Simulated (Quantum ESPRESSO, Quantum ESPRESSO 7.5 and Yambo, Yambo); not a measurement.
# Excitons of WSe2 on ever denser meshes

How far does the k mesh set the exciton binding of WSe2?

Calculated with Quantum ESPRESSO 7.5 and Yambo 5.3.0; PBE and many-body steps on it, plane waves.

**1. The structure**

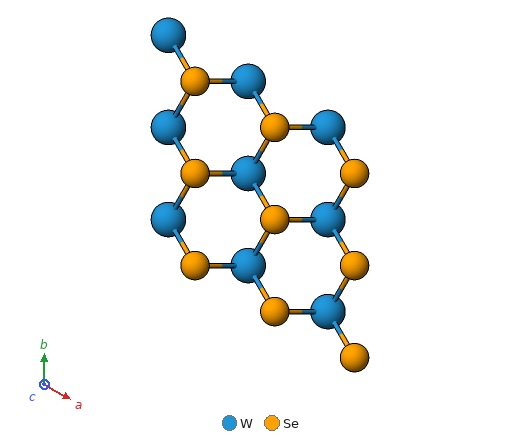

The starting structure, seen from above (tungsten blue, selenium orange). 3×3×1 cells are drawn.

The cell holds 3 atoms: 1 W and 2 Se. Its edges and angles: a = 3.322 Å, b = 3.322 Å, c = 16.000 Å, α = 90.0°, β = 90.0°, γ = 120.0°. Vacuum lies along c.

The structure was relaxed with PBE. The runs that relaxed it are not among those shown. Spin-orbit coupling is left out unless a step names it.

**2. Empty states on the mesh, 6×6×1 mesh, 102 bands**

This step: Quantum ESPRESSO 7.5; DFT, PBE, plane waves, norm-conserving pseudopotentials.

The sums over transitions need many empty states on a uniform mesh; this step solves for them.

pw.in reads:

```
&control
  calculation = 'nscf'
  prefix = 'x'
  outdir = 'o'
  pseudo_dir = 'pseudo'
/
&system
  ibrav = 0
  nat = 3
  ntyp = 2
  ecutwfc = 104.0
  nbnd = 102
  force_symmorphic = .true.
/
&electrons
  conv_thr = 1e-9
  electron_maxstep = 80
  diago_full_acc = .true.
  diago_thr_init = 5e-6
/
ATOMIC_SPECIES
  W 183.84 W.upf
  Se 78.971 Se.upf
CELL_PARAMETERS angstrom
  3.3222559207 -0.0000000002 0.0000000000
  -1.6611279602 2.8771580253 0.0000000000
  0.0000000000 0.0000000000 16.0000000000
ATOMIC_POSITIONS crystal
  W 0.3333333333 0.6666666667 0.5000000000
  Se 0.6666666667 0.3333333333 0.6049054918
  Se 0.6666666667 0.3333333333 0.3950945082
K_POINTS automatic
  6 6 1 0 0 0
```

On the command line:

```
> OMP_NUM_THREADS=1 mpirun -n 8 pw.x -nk 4 -in pw.in > pw.out
```

The log of the run:

```text
Program PWSCF v.7.5 starts

     This program is part of the open-source Quantum ESPRESSO suite
     for quantum simulation of materials; please cite
         "P. Giannozzi et al., J. Phys.:Condens. Matter 21 395502 (2009);
         "P. Giannozzi et al., J. Phys.:Condens. Matter 29 465901 (2017);
         "P. Giannozzi et al., J. Chem. Phys. 152 154105 (2020);
     in publications or presentations arising from this work. More details at

     Atomic positions and unit cell read from directory:
     o/x.save/

     Message from routine setup:
[...]
29.4519  29.5131  29.5270  30.2912  30.5171  30.5735  31.0525  31.2068
    31.6869  31.9543  32.6840  32.7152  32.9301  33.6009  33.7085  33.7964
    33.9029  34.8369  35.2598  35.5557  35.6648  36.4219

          k =-0.0000-0.5774 0.0000 ( 18536 PWs)   bands (ev):

     [... further k-points ...]

     highest occupied, lowest unoccupied level (ev):     2.3671    3.9104

     XML data file, pseudopotentials, collected wavefunctions

=------------------------------------------------------------------------------=
   JOB DONE.
=------------------------------------------------------------------------------=
```

Wall time 22 s (8 MPI ranks of Arm Neoverse V2, shared host); peak memory 1.2 GiB.

Numbers from this step:

```yaml
gap: 1.543 eV
k_of_the_valence_top: 0.3333, 0.3333, 0
k_of_the_conduction_bottom: 0.3333, 0.3333, 0
least_direct_gap: 1.543 eV
k_points_computed: 7
lowest_point_of_the_top_converged_band_above_the_valence_top: 31.69 eV
```

On this mesh the gap is 1.543 eV.

The density comes from a self-consistent run that is not shown.

**3. Conversion and set-up**

This step: Yambo 5.3.0; conversion and set-up on PBE, plane waves, norm-conserving pseudopotentials.

The states are converted to the many-body program's format and the q mesh is built.

On the command line:

```
> (cd o/x.save; p2y > p2y.log; mv SAVE ../..); yambo > setup.log
```

The log of the run:

```text
 Yambo, version 5.3.0

 [02] CORE Variables Setup
 =========================

  [02.01] Unit cells
  ==================

  Cell kind             :  HCP
  Atoms in the cell     :  W  Se
  number of W  atoms    :  1
  number of Se atoms    :  2

  List of atomic masses
  Mass of W     :  183.8400
  Mass of Se    :  78.97100

  List of atomic coordinates    : [cc]
  W1       : -0.12494E-09   3.6247       15.118      order 1
  Se1       :   3.13908   1.81235  18.28969  order 2
  Se2       :   3.13908   1.81235  11.94593  order 3

[...]
BZ  Q-points                                      :   36

 K/Q-points units:
 rlu = crystal or reduced units; cc = cartesian coordinates; iku = interal k-units

 Q [1]          [rlu]:  0.000000  0.000000  0.000000
 Q [2]          [rlu]: -0.22416E-16  0.16667       0.0000
 Q [3]          [rlu]: -0.44832E-16  0.33333       0.0000
 Q [4]          [rlu]:  0.67248E-16 -0.50000       0.0000
 Q [5]          [rlu]:  0.166667  0.166667  0.000000
 Q [6]          [rlu]:  0.166667  0.333333  0.000000
 Q [7]          [rlu]:  0.333333  0.333333  0.000000

  [03.01] X indexes
  =================

   [03.01.01] Sigma indexes
   ========================

 [06] Game Over & Game summary
```

**4. Screening and self-energy, 6×6×1 mesh, 102 bands, screening to 108.8 eV**

G0W0 replaces the xc potential by the self-energy, built once from these orbitals. Only a window of levels is corrected, while the sums run over the empty bands that the input names.

This step: G0W0 on PBE, plane waves, norm-conserving pseudopotentials.

gw1.in reads:

```
HF_and_locXC
gw0
dyson
ppa
em1d
rim_cut
rim_w
RandQpts= 3000000
RandGvec= 100 RL
CUTGeo= "slab z"
RandGvecW= 9 RL
EXXRLvcs= 104 Ry
VXCRLvcs= 416 Ry
Chimod= "HARTREE"
% BndsRnXp
 1 | 102 |
%
NGsBlkXp= 8 Ry
% LongDrXp
 1 | 1 | 0 |
%
% GbndRnge
 1 | 102 |
%
DysSolver= "n"
ExtendOut
PPAPntXp= 27.21138 eV
% QPkrange
 7 | 7 | 30 | 33 |
 1 | 1 | 30 | 33 |
%
```

On the command line:

```
> OMP_NUM_THREADS=2 mpirun -n 4 yambo -F gw1.in -J gw1 -C gw1 > gw1.log
```

The log of the run:

```text
 Yambo, version 5.3.0

 [02] CORE Variables Setup
 =========================

  [... cell, symmetries and grids as in the set-up ...]

  [02.05] Energies & Occupations
  ==============================

  [X] === General ===
  [X] Electronic Temperature                        :  0.000000  0.000000 [eV K]
  [X] Bosonic    Temperature                        :  0.000000  0.000000 [eV K]
  [X] Finite Temperature mode                       : no
  [X] El. density                                   :  0.40539E+24 [cm-3]
[...]
QP @ state[ 1 ] b range                          :   30   33
  QP @ state[ 2 ] K range                          :   7   7
  QP @ state[ 2 ] b range                          :   30   33
  GF energies kind                                 : Perdew, Burke & Ernzerhof(X)+Perdew, Burke & Ernzerhof(C)
  GF WF`s kind                                     : Perdew, Burke & Ernzerhof(X)+Perdew, Burke & Ernzerhof(C)
  Xs energies kind                                 : Perdew, Burke & Ernzerhof(X)+Perdew, Burke & Ernzerhof(C)
  Xs WF`s kind                                     : Perdew, Burke & Ernzerhof(X)+Perdew, Burke & Ernzerhof(C)

 [14] Game Over & Game summary
```

This step gave:

```
G0W0 gap on the points computed              : 2.446 eV
starting gap on the mesh                     : 1.543 eV
k of the valence top                         : 0.3333, 0.3333, 0
k of the conduction bottom                   : 0.3333, 0.3333, 0
least direct G0W0 gap on the computed points : 2.446 eV
```

The gap on the mesh goes from 1.54 eV to 2.45 eV, a correction of +0.90 eV.

The gap opens by 0.903 eV; the next steps shift the empty bands rigidly by 0.903 eV.

**5. Empty states on the mesh, 6×6×1 mesh, 49 bands**

This step: Quantum ESPRESSO 7.5; DFT, PBE, plane waves, norm-conserving pseudopotentials.

pw.in: that of step 2 with these lines changed.

```diff
@@ -11,3 +11,3 @@
   ecutwfc = 104.0
-  nbnd = 102
+  nbnd = 49
   force_symmorphic = .true.
```

On the command line:

```
> OMP_NUM_THREADS=1 mpirun -n 8 pw.x -nk 4 -in pw.in > pw.out
```

The log of the run:

```text
[banner, memory and clock lines left out]
Program PWSCF v.7.5 starts

     Atomic positions and unit cell read from directory:
     o/x.save/

     Message from routine setup:
     using ibrav=0 with symmetry is DISCOURAGED, use correct ibrav instead

     bravais-lattice index     =            0
     lattice parameter (alat)  =       6.2782  a.u.
     unit-cell volume          =    1032.0801 (a.u.)^3
     number of atoms/cell      =            3
     number of atomic types    =            2
     number of electrons       =        62.00
[...]
-205.5206-205.5206-145.0171-145.0171-145.0171-145.0171-144.9735-144.9735
[...]
16.3736

          k = 0.0000 0.3849 0.0000 ( 18462 PWs)   bands (ev):

  -205.5206-205.5206-145.0172-145.0172-145.0171-145.0171-144.9735-144.9735
[...]
4.6052   5.5394   6.5064   8.1321   8.6044   8.8775   9.6026  10.1677
    11.3497  11.8055  13.1682  13.2582  14.0624  14.2187  15.1214  15.4464
    15.5721

          k =-0.0000-0.5774 0.0000 ( 18536 PWs)   bands (ev):

     [... further k-points ...]

     highest occupied, lowest unoccupied level (ev):     2.3671    3.9104

     XML data file, pseudopotentials, collected wavefunctions
```

Elapsed: 7.9 s, on 8 MPI ranks; peak memory 0.86 GiB.

Numbers from this step:

```yaml
gap: 1.543 eV
k_of_the_valence_top: 0.3333, 0.3333, 0
k_of_the_conduction_bottom: 0.3333, 0.3333, 0
least_direct_gap: 1.543 eV
k_points_computed: 7
lowest_point_of_the_top_converged_band_above_the_valence_top: 12.55 eV
```

On this mesh the gap is 1.543 eV.

**6. Conversion and set-up**

This step: Yambo 5.3.0; conversion and set-up on PBE, plane waves, norm-conserving pseudopotentials.

On the command line:

```
> (cd o/x.save; p2y > p2y.log; mv SAVE ../..); yambo > setup.log
```

The log of the run:

```text
 Yambo, version 5.3.0

 [02] CORE Variables Setup
 =========================

  [02.01] Unit cells
  ==================

  Cell kind             :  HCP
  Atoms in the cell     :  W  Se
  number of W  atoms    :  1
  number of Se atoms    :  2

  List of atomic masses
  Mass of W     :  183.8400
  Mass of Se    :  78.97100

  List of atomic coordinates    : [cc]
  W1       : -0.12494E-09   3.6247       15.118      order 1
  Se1       :   3.13908   1.81235  18.28969  order 2
  Se2       :   3.13908   1.81235  11.94593  order 3

[...]
BZ  Q-points                                      :   36

 K/Q-points units:
 rlu = crystal or reduced units; cc = cartesian coordinates; iku = interal k-units

 Q [1]          [rlu]:  0.000000  0.000000  0.000000
 Q [2]          [rlu]: -0.22416E-16  0.16667       0.0000
 Q [3]          [rlu]: -0.44832E-16  0.33333       0.0000
 Q [4]          [rlu]:  0.67248E-16 -0.50000       0.0000
 Q [5]          [rlu]:  0.166667  0.166667  0.000000
 Q [6]          [rlu]:  0.166667  0.333333  0.000000
 Q [7]          [rlu]:  0.333333  0.333333  0.000000

  [03.01] X indexes
  =================

   [03.01.01] Sigma indexes
   ========================

 [06] Game Over & Game summary
```

(Part 1 of 5 ends here.)

[Paths, hosts, dates, memory and timing lines, banners, echoed tables and standing remarks are left out of the program output.]

[Logs are printed without paths, hosts, clocks, repeated set-up lines and the standing remarks that a program may print on its own settings, such as how far it seeks lower states.]

[Runs of the session that timed out or met a known fault of the program may be left out.]

[Hosts, paths, dates, database ids (printed as entryN), source tags and the programs' standing remarks are cut or masked in the printed files.]
